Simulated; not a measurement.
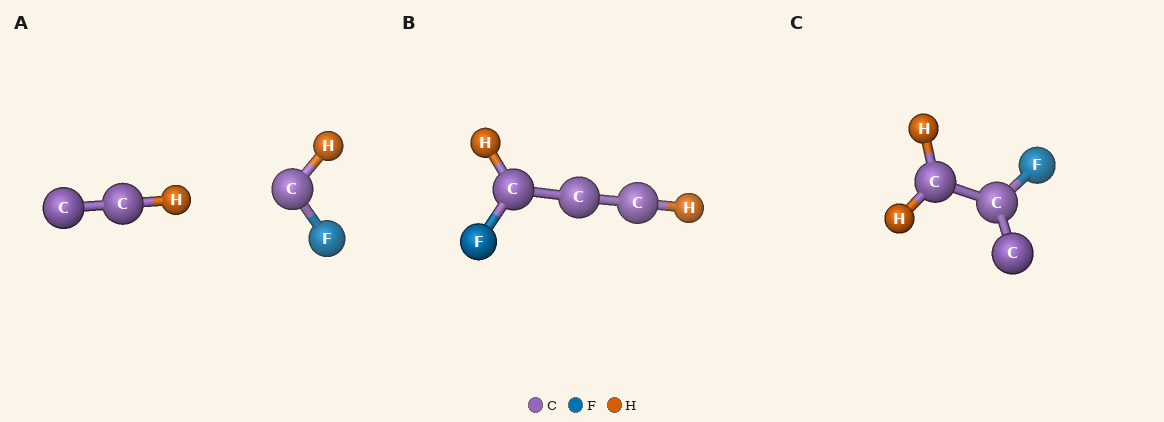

3 stationary structures of one formula. Charge 0, doublet. Geometries: PBE0-D4/def2-TZVP. Electronic energies: B3LYP-D4/def2-TZVPP, without zero-point energy. No frequency run is at hand to confirm each as a minimum.

> Which is lowest in energy, and by how much?

B is lowest (Cs); C lies 52.1 kcal/mol above it (C1), A lies 135.2 kcal/mol above it.

The determinant isn't a pure spin state (⟨S²⟩ up to 0.93).

Cost: 3 timed runs behind this (B3LYP-D4/def2-TZVPP; inputs of 6 atoms) took 2.8 to 11 s of wall time each, on 2 threads of Arm Neoverse V1. The hosts were shared, and the program was a development build.
